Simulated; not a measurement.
# Work function of Ag(111) under Mg

PBE in the unnamed code; the work function is that of the covered face.

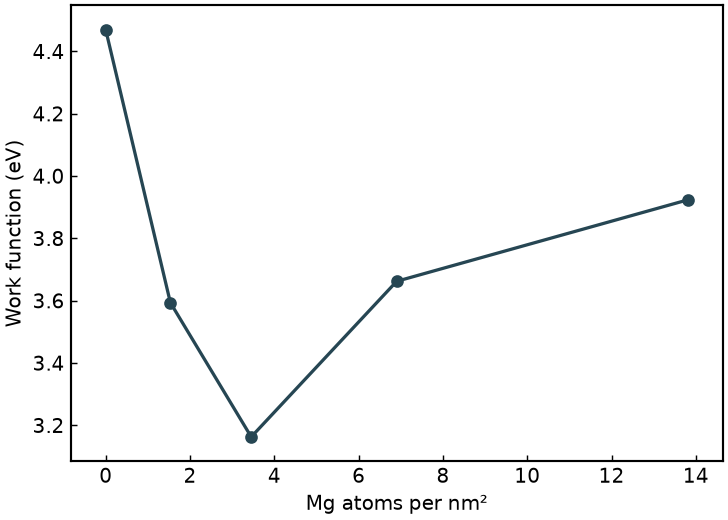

The clean face has 4.47 eV. With Mg the work function falls to 3.16 eV at 3.5 per nm², and then rises again to 3.92 eV. The change per atom is largest for the thinnest layers; as the atoms come closer their dipoles weaken each other. Mg was placed in fcc hollows in every run. Whether layers this dense form on the real surface, or with other sites, isn't tested.

| Mg per nm² | work function (eV) |
| --- | --- |
| 0.00 | 4.47 |
| 1.53 | 3.59 |
| 3.45 | 3.16 |
| 6.90 | 3.66 |
| 13.81 | 3.92 |

Unless a measurement is named, the values are calculated.

Measured cost of this study's runs, whether or not they are used above (unnamed code, PBE, cutoff 420 eV), all on 4 threads of Intel Xeon Platinum 8259CL at 2.50GHz (Skylake/Cascade Lake), shared host:

| run | formula | atoms | k-mesh | wall time |
| --- | --- | --- | --- | --- |
| relaxation of atoms | Ag | 4 | 12×12×1 | 12 s |
| relaxation of atoms | MgAg36 | 37 | 4×4×1 | 9.2 min |
| relaxation of atoms and DOS | MgAg16 | 17 | 6×6×1 | 2.5 min |
| relaxation of atoms and DOS | MgAg8 | 18 | 6×6×1 | 6.4 min |
| relaxation of atoms | MgAg4 | 5 | 12×12×1 | 18 s |
